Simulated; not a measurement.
# Scatterers in a linear Pt chain, part 2 of 5

Wanted: T(E), conductance and thermopower of the chain with each of a few defects.

DFT PBE, plane waves, PAW; relaxation of a chain's period (the session's first sound run).

So far. Step 2 (Relaxation of atoms and period): The cell's length comes to 2.352 Å with no moment.

### Step 3. The perfect wire

This step: DFT PBE, plane waves, PAW; channels and complex bands of a perfect chain.

At the relaxed period the Bloch states of the perfect chain are found at each energy: those that move forward count the open channels, and those that decay describe how a disturbance dies away inside the wire itself. An energy step of 0.035 eV is under the 0.039 eV that the program asks for its thermal average at 300 K.

File input.yaml:

```yaml
crystal:
  lattice:
    - [7.5, 0.0, 0.0]
    - [0.0, 7.5, 0.0]
    - [0.0, 0.0, 2.3515161833]
  atoms:
    - { symbol: Pt, position: [0.5, 0.5, 0.0] }
kpoints:
  mp_grid: { grid: [1, 1, 35] }
scf:
  occupations: { method: fermi_dirac, width: 0.05 }
hamiltonian:
  xc: pbe
output:
  transmission:
    e_range: [-2, 2]
    de: 0.035
    kmesh: [1, 1]
    reduced_basis: true
    leads: [[0, 0]]
```

Command:

```bash
$ dft run input.yaml --threads 4 --pin off --max-ram 8192MiB --backend cpu --events-out ev --progress --plain --runs-dir out
```

Numbers of over 12 decimals in the logs are rounded to 6 here.

The log of the run:

```text
[...]
Crystal: 1 atoms, lattice volume = 132.273 Å³
Basis set: ecut = 420 eV, 2583 PW (Γ)
Bands: 13, of which v1, the nominal top of the filled ones, is band 9 counted from 1 (8 counted from 0)
Symmetry: 16 space group operations
[...]
k-points: 18 of 35
[...]
SCF iter   1: F=—  HF=-12520.418132 eV  |F-HF|=—  |Δ(HF+E_count)|=         —  Δρ=6.11e-3  dr2=2.49e-2  ethr=1.77e-3  ⟨swp⟩=5.9  Hψ=1342  notcnv=0
[...]
SCF iter   6: F=-12520.422382 eV  HF=-12520.422382 eV  |F-HF|=4.74e-9  |Δ(HF+E_count)|=   2.02e-7  Δρ=2.83e-6  dr2=1.14e-8  ethr=5.56e-10  ⟨swp⟩=3.6  Hψ=888  notcnv=0
SCF 1 converged in 6 iterations: F = -12520.422382 eV  dr2 = 1.14e-8
[...]
transmission: 3 of 18 steps passed
transmission: 6 of 18 steps passed
[...]
transmission: 18 of 18 steps passed
SCF converged after 6 iterations
Free energy (F): -12520.422382 eV
[...]
Internal energy: -12520.413463 eV  (E = F + TS)
E sigma→0 (E₀):  -12520.417922 eV
Entropy (-TS):   -0.008919 eV (-8.919 meV/atom)
Fermi energy:    -2.840839 eV
[...]
--- Band table (eV; the first three rows and the last of 18) ---
  k-point 0: bands = [... 5 lower, -4.5981, -4.4214, -4.4169, -1.9182, -1.9182, 0.7722, 0.7722, 2.7580]
  k-point 1: bands = [... 5 lower, -4.5822, -4.4132, -4.4087, -2.0100, -2.0100, 0.8471, 0.8471, 2.7793]
  k-point 2: bands = [... 5 lower, -4.5347, -4.3887, -4.3844, -2.2584, -2.2584, 1.0470, 1.0470, 2.8434]
  k-point 17: bands = [... 5 lower, -6.9698, -3.2877, -3.2868, -2.4869, 2.2821, 6.5240, 7.5659, 7.5659]
--- Transmission ---
  basis      : 497 plane waves across, 3 finite elements along
  points     : 1, standing for a mesh of 1 x 1
  filling    : by the input's occupations and mesh, since the crystals that have channels conduct as metals do. If one of these is a semiconductor, that mesh has misplaced its level
  energies   : 115 from -2.000000 to 1.990000 eV about the Fermi level, 0.035000 eV apart; the leads are filled to 0.000000 eV, and channels, transmission and decay are at -0.005000 eV
  crystal 0  : Pt1, at the sites [0, 0], period 2.3515 Å: whole cells are its period
    offset         : up to 0.0000 Å between an atom of the period and one for which it stands
    filled         : 24.9 meV under the level at which it is neutral
    channels       : 4.000000e0 a spin
    conductance    : 5.5098e14 S/m² at 300 K; may be off by some 0.0 % by where its bands' edges are placed, 0.0 % from the distance to neutral
```

Run time: 8 s. Hardware: 4 threads of Arm Neoverse V1, shared host; peak memory 0.41 GiB.

Numbers from this step:

```
energy at zero smearing                                  : -12520.4179 eV
channels at the energy nearest the Fermi level, one spin : 4
conductance of the lead as this run defines it           : 4.000 G₀
band gap                                                 : 0 eV
```

The open channels of the lead, one spin by energy, zero at the Fermi level:

```
energy (eV)  open channels of the lead, one spin
     -2.000                                    3
     -1.510                                    6
     -0.985                                    6
     -0.495                                    6
     -0.005                                    4
      0.485                                    3
      1.010                                    1
      1.500                                    1
```

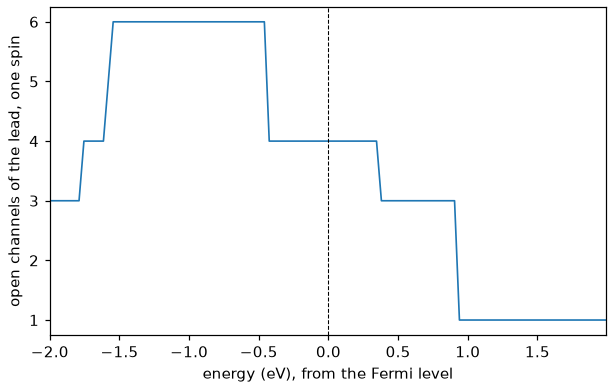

Open channels of the lead, one spin, plotted against energy.

The slowest values at each energy, most degenerate partners merged, listed up to 1.5 1/Å. Im kz of the slowest decaying states against energy, zero at the Fermi level:

```
energy (eV)  decay 1 (Å⁻¹)  decay 2 (Å⁻¹)  decay 3 (Å⁻¹)  decay 4 (Å⁻¹)
    -2.0000          0.297          0.522          0.526           1.42
    -1.7550          0.345          0.350           1.40           1.41
    -1.5100           1.38           1.39              -              -
    -1.2650           1.35           1.36              -              -
    -0.9850           1.33           1.33           1.48              -
    -0.7400           1.30           1.31           1.46              -
    -0.4950           1.28           1.28           1.44              -
    -0.2500          0.321          0.321           1.26           1.26
    -0.0050          0.465          0.465           1.23           1.23
     0.2400          0.561          0.561           1.20           1.21
     0.4850          0.151          0.633          0.633           1.18
     0.7650          0.268          0.698          0.698           1.14
     1.0100         0.0724          0.335          0.745          0.745
     1.2550          0.135          0.387          0.784          0.784
     1.5000          0.170          0.429          0.818          0.818
     1.7450          0.192          0.464          0.848          0.848
```

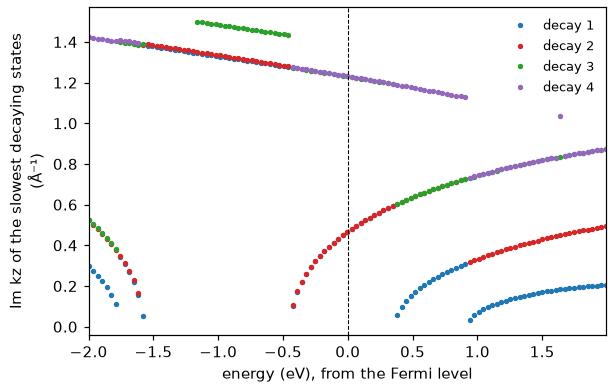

Im kz of the slowest decaying states, plotted against energy.

By hand: the program gives 5.5098 × 10^14 S/m² over the cell's cross-section of 56.25 Å² = 5.625 × 10^-19 m², so one cell conducts 3.099 × 10^-4 S. Divided by G0 = 2e²/h = 7.748 × 10^-5 S this is 4.00 G0, a resistance of 3.23 kΩ.

At the computed energy nearest the Fermi level there are 4 channels a spin, and the thermal average gives 4.00 G₀.

### Step 4. Relaxation of the scattering region

This step: DFT PBE, plane waves, PAW; relaxation of a junction in a chain, ends held.

System of this step: linear Pt chain, two Pt replaced by Pb, 3 periods apart. The cell holds 13 atoms: 11 Pt and 2 Pb. Its edges and angles: a = 7.500 Å, b = 7.500 Å, c = 30.930 Å, α = 90.0°, β = 90.0°, γ = 90.0°. Regions: held atoms, 8 atoms (8 Pt); free atoms, 5 atoms (3 Pt and 2 Pb). Vacuum lies along a and b. The structure's axis is c.

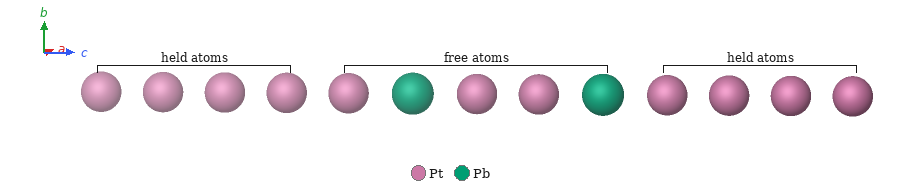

The cell of this step (platinum pink, lead teal).

5 atoms at the defect are free to relax, while 8 stay where the perfect chain has them, so that the ends still repeat as a lead.

File input.yaml:

```yaml
crystal:
  lattice:
    - [7.5, 0.0, 0.0]
    - [0.0, 7.5, 0.0]
    - [0.0, 0.0, 30.9297103835]
  atoms:
    - { symbol: Pt, position: [0.5, 0.5, 0.0] }
    - { symbol: Pt, position: [0.5, 0.5, 0.076027747] }
    - { symbol: Pt, position: [0.5, 0.5, 0.152055493] }
    - { symbol: Pt, position: [0.5, 0.5, 0.22808324] }
    - { symbol: Pt, position: [0.5, 0.5, 0.304110986] }
    - { symbol: Pb, position: [0.5, 0.5, 0.383048557] }
    - { symbol: Pt, position: [0.5, 0.5, 0.461986127] }
    - { symbol: Pt, position: [0.5, 0.5, 0.538013873] }
    - { symbol: Pb, position: [0.5, 0.5, 0.616951443] }
    - { symbol: Pt, position: [0.5, 0.5, 0.695889014] }
    - { symbol: Pt, position: [0.5, 0.5, 0.77191676] }
    - { symbol: Pt, position: [0.5, 0.5, 0.847944507] }
    - { symbol: Pt, position: [0.5, 0.5, 0.923972253] }
kpoints:
  mp_grid: { grid: [1, 1, 2] }
scf:
  occupations: { method: fermi_dirac, width: 0.05 }
hamiltonian:
  xc: pbe
relax:
  constraints: [{ sites: [0, 1, 2, 3, 9, 10, 11, 12] }]
  f_tol: 0.03
  max_steps: 40
```

The log of the run:

```text
Warning: crystal.symmetry: narrowed to the stabiliser of the relax constraints — unitary ops 16 → 8; lowered at sites 4, 9 (the operations that carried what is held of a site onto what its image site leaves free; the constrained walk keeps no symmetry that its constraints do not admit)
[...]
Crystal: 13 atoms, lattice volume = 1739.796 Å³
Basis set: ecut = 420 eV, 34079 PW (Γ), exchange–correlation on 108×108×432 points (8 copies of the dense FFT grid, shifted against one another)
Bands: 136, of which v1, the nominal top of the filled ones, is band 113 counted from 1 (112 counted from 0)
Symmetry: 8 space group operations
k-points: 2
[...]
SCF iter   1: F=—  HF=-161536.238577 eV  |F-HF|=—  |Δ(HF+E_count)|=         —  Δρ=7.81e-3  dr2=1.63e0  ethr=1.77e-3  ⟨swp⟩=7.5  Hψ=1157  notcnv=0  defer=3
[...]
SCF iter  11: F=-161536.093254 eV  HF=-161536.093262 eV  |F-HF|=8.84e-6  |Δ(HF+E_count)|=   2.02e-6  Δρ=1.42e-5  dr2=1.01e-5  ethr=9.96e-9  ⟨swp⟩=4.0  Hψ=741  notcnv=0
SCF 1 converged in 11 iterations: F = -161536.093254 eV  dr2 = 1.01e-5
[...]
relax step   1: F+E_penalty+E_count = -161536.09325365 eV  Δ(F+E_penalty+E_count) = +0.000e0 eV  max|allowed force component| = 7.365e-1 eV/Å  Δτ_max = 0.0000 Å  (11 SCF iters, dr2 threshold 2.25e-5 eV, accepted)
[...]
SCF iter   8: F=-161536.107518 eV  HF=-161536.107537 eV  |F-HF|=1.85e-5  |Δ(HF+E_count)|=   4.23e-6  Δρ=1.92e-5  dr2=1.94e-5  ethr=1.50e-8  ⟨swp⟩=3.0  Hψ=785  notcnv=0
SCF 2 converged in 8 iterations: F = -161536.107518 eV  dr2 = 1.94e-5
[...]
relax step   2: F+E_penalty+E_count = -161536.10751802 eV  Δ(F+E_penalty+E_count) = -1.426e-2 eV  max|allowed force component| = 3.587e-1 eV/Å  Δτ_max = 0.0370 Å  (8 SCF iters, dr2 threshold 3.39e-5 eV, accepted)
SCF iter   1: F=—  HF=-161536.114895 eV  |F-HF|=—  |Δ(HF+E_count)|=         —  Δρ=7.33e-4  dr2=3.65e-2  ethr=1.28e-4  ⟨swp⟩=4.0  Hψ=494  notcnv=0  defer=23
[...]
SCF iter   8: F=-161536.112495 eV  HF=-161536.112497 eV  |F-HF|=1.87e-6  |Δ(HF+E_count)|=   1.83e-7  Δρ=5.75e-6  dr2=1.80e-6  ethr=3.56e-9  ⟨swp⟩=4.0  Hψ=695  notcnv=0
SCF 3 converged in 8 iterations: F = -161536.112495 eV  dr2 = 1.80e-6
[...]
relax step   3: F+E_penalty+E_count = -161536.11249528 eV  Δ(F+E_penalty+E_count) = -4.977e-3 eV  max|allowed force component| = 2.195e-2 eV/Å  Δτ_max = 0.0127 Å  (8 SCF iters, dr2 threshold 8.04e-6 eV, accepted)
[...]
SCF iter   5: F=-161536.112497 eV  HF=-161536.112497 eV  |F-HF|=2.44e-8  |Δ(HF+E_count)|=   2.07e-9  Δρ=6.72e-7  dr2=3.42e-8  ethr=4.42e-11  ⟨swp⟩=4.0  Hψ=767  notcnv=0
SCF 4 converged in 5 iterations: F = -161536.112497 eV  dr2 = 3.42e-8
relax step   4: F+E_penalty+E_count = -161536.11249686 eV  Δ(F+E_penalty+E_count) = -1.579e-6 eV  max|allowed force component| = 2.199e-2 eV/Å  Δτ_max = 0.0000 Å  (5 SCF iters, accepted)
SCF converged after 5 iterations
Free energy (F): -161536.112497 eV
[...]
Internal energy: -161535.882115 eV  (E = F + TS)
E sigma→0 (E₀):  -161535.997306 eV
Entropy (-TS):   -0.230382 eV (-17.722 meV/atom)
Fermi energy:    -2.397740 eV
[...]
--- Forces (eV/Å), atoms counted from 1 ---
  atom   1  Pt     0.00000000     0.00000000    -0.00604783
  atom   2  Pt    -0.00000000     0.00000000     0.21541037
  atom   3  Pt     0.00000000     0.00000000    -0.17340249
  atom   4  Pt    -0.00000000     0.00000000    -1.39984819
  atom   5  Pt    -0.00000000     0.00000000    -0.00170936
  atom   6  Pb    -0.00000000     0.00000000     0.01938172
  atom   7  Pt     0.00000000     0.00000000     0.01003468
  atom   8  Pt     0.00000000     0.00000000    -0.01153555
  atom   9  Pb     0.00000000     0.00000000    -0.02199129
  atom  10  Pt     0.00000000     0.00000000     0.38844511
  atom  11  Pt     0.00000000     0.00000000     1.02352303
  atom  12  Pt    -0.00000000     0.00000000     0.18023176
  atom  13  Pt     0.00000000     0.00000000    -0.22250369
  max |Σ_I F_I| component: 1.17e-5 eV/Å
--- Relaxed structure (4 steps of the walk, 4 accepted, 0 SCFs on fresh bases) ---
  F+E_penalty+E_count = -161536.11249686 eV   max|allowed force component| = 2.199e-2 eV/Å
  atoms:
    - { symbol: Pt, position: [0.5, 0.5, 0.0] }
    - { symbol: Pt, position: [0.5, 0.5, 0.076027747] }
    - { symbol: Pt, position: [0.5, 0.5, 0.152055493] }
    - { symbol: Pt, position: [0.5, 0.5, 0.228083] }
    - { symbol: Pt, position: [0.5, 0.5, 0.303388] }
    - { symbol: Pb, position: [0.5, 0.5, 0.382798] }
    - { symbol: Pt, position: [0.5, 0.5, 0.461107] }
    - { symbol: Pt, position: [0.5, 0.5, 0.538261] }
    - { symbol: Pb, position: [0.5, 0.5, 0.616588] }
    - { symbol: Pt, position: [0.5, 0.5, 0.695889] }
    - { symbol: Pt, position: [0.5, 0.5, 0.771917] }
    - { symbol: Pt, position: [0.5, 0.5, 0.847944507] }
    - { symbol: Pt, position: [0.5, 0.5, 0.923972253] }
```

Wall time 29 s (4 threads); peak memory 2.4 GiB.

Step by step:

```
step  energy less that of the first step (eV)  largest force component (eV/Å)
   1                                   0.0000                          0.7365
   2                                  -0.0143                          0.3587
   3                                  -0.0192                          0.0219
   4                                  -0.0192                          0.0220
```

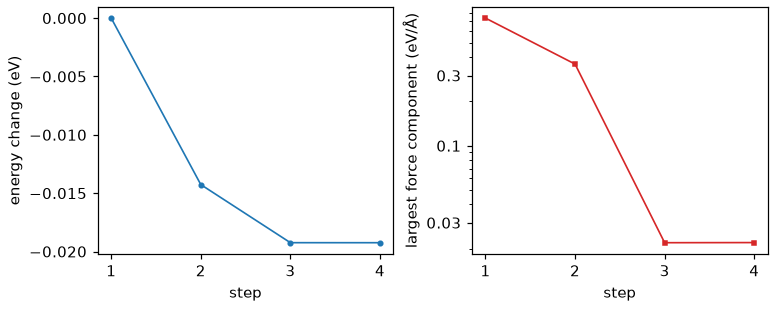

Energy and largest force along the relaxation.

The atoms that moved most (Å):

```
atom     dx     dy      dz  length
 Pt7  0.000  0.000  -0.027   0.027
 Pt5  0.000  0.000  -0.022   0.022
 Pb9  0.000  0.000  -0.011   0.011
 Pb6  0.000  0.000  -0.008   0.008
 Pt8  0.000  0.000   0.008   0.008
```

The relaxed structure:

```cif
data_structure
_symmetry_space_group_name_H-M 'P 1'
_symmetry_Int_Tables_number 1
_cell_length_a 7.5000
_cell_length_b 7.5000
_cell_length_c 30.9297
_cell_angle_alpha 90.000
_cell_angle_beta 90.000
_cell_angle_gamma 90.000
_cell_volume 1739.80
loop_
_atom_site_label
_atom_site_type_symbol
_atom_site_fract_x
_atom_site_fract_y
_atom_site_fract_z
_atom_site_occupancy
Pt1 Pt 0.50000 0.50000 0.00000 1
Pt2 Pt 0.50000 0.50000 0.07603 1
Pt3 Pt 0.50000 0.50000 0.15206 1
Pt4 Pt 0.50000 0.50000 0.22808 1
Pt5 Pt 0.50000 0.50000 0.30339 1
Pb6 Pb 0.50000 0.50000 0.38280 1
Pt7 Pt 0.50000 0.50000 0.46111 1
Pt8 Pt 0.50000 0.50000 0.53826 1
Pb9 Pb 0.50000 0.50000 0.61659 1
Pt10 Pt 0.50000 0.50000 0.69589 1
Pt11 Pt 0.50000 0.50000 0.77192 1
Pt12 Pt 0.50000 0.50000 0.84794 1
Pt13 Pt 0.50000 0.50000 0.92397 1
```

Numbers from this step:

```yaml
energy_at_zero_smearing: -161535.9973 eV
```

The largest force component on a free atom ends at 0.022 eV/Å, under the limit of 0.03. The first Pb ends nearest to Pt at 2.42 Å and Pt at 2.46 Å.

[end of part 2 of 5]

[Logs are printed without paths, hosts, clocks, repeated set-up lines and the standing remarks that a program may print on its own settings, such as how far it seeks lower states.]

[Hosts, paths, dates, database ids (printed as entryN), source tags and the programs' standing remarks are cut or masked in the printed files.]
